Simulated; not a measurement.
System: Mn₂NF₂ (slab), 5 atoms in the cell, M2XT2-fcc type.

```
Mn N F
1.0
     3.01193    0.00000    0.00000
    -1.50597    2.60841    0.00000
     0.00000    0.00000   34.00000
Mn N F
2 1 2
Direct
  0.33333 0.66667 0.53297
  0.66667 0.33333 0.46703
  0.00000 0.00000 0.50000
  0.66667 0.33333 0.56762
  0.33333 0.66667 0.43238
```

DFT PBE+D3(BJ), spin-orbit coupling, plane waves, PAW, 15×15×1 k mesh, 420 eV cutoff, Gaussian smearing of 0.1 eV.

What does the potential across the slab give for the work function?

The work function is 5.68 eV, the same on both faces. The two vacuum levels agree, so the slab has no net dipole along its normal. The outermost atoms are 4.6 Å apart, which leaves 29.4 Å of vacuum in a cell 34.0 Å high.

The run is magnetic, with a net spin moment of 7.3 μB a cell, so time reversal doesn't pair the spinor levels. The run may have settled in a state above the lowest, so this need not be the ground state.

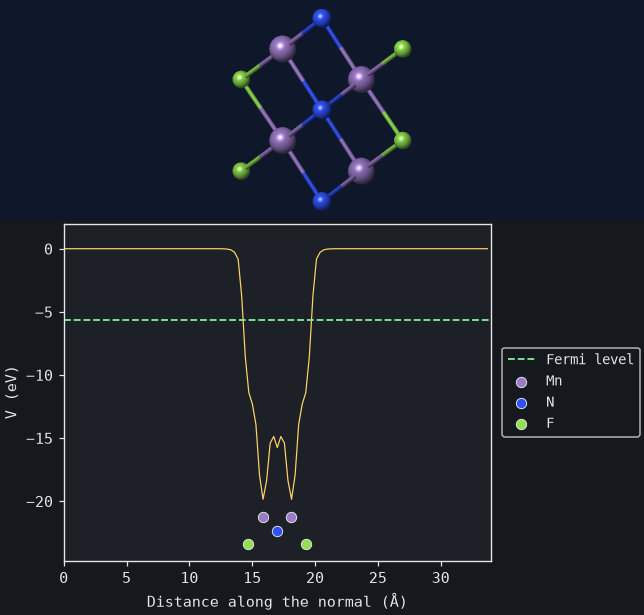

Plane-averaged electrostatic potential energy of an electron across the slab; circles at the bottom mark the heights of the atoms. The structure is drawn too.

The PBE+D3(BJ) single point with spin-orbit coupling behind this (5 atoms in its input) took 1.7 min on 2 threads (processor not recorded). The command was `dft run input.yaml --threads 2 --pin off --max-ram 6144MiB --backend cpu --events-out ev --progress --plain --runs-dir out`. The program was a development build.
